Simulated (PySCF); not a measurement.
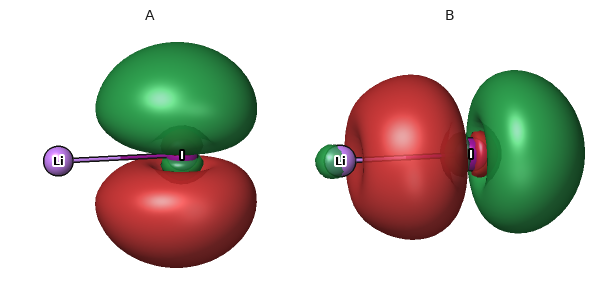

Figure. LiI. Two frontier orbitals, each drawn at the value that holds 80 % of its norm (green and red are the two phases), in no order; of a degenerate pair one member is drawn.

Core potentials replace the inner electrons of I.

Method: PBE0/def2-TZVPP, non-relativistic Hamiltonian with scalar-relativistic core potentials where named, at a bond length of 2.395 Å in PySCF.

Label each orbital by symmetry, say whether it is occupied, and order them by energy.

Orbital B: σ, occupied, −7.08 eV; mainly on I (95 %).
Orbital A: π, occupied, −6.33 eV; mainly on I (95 %).
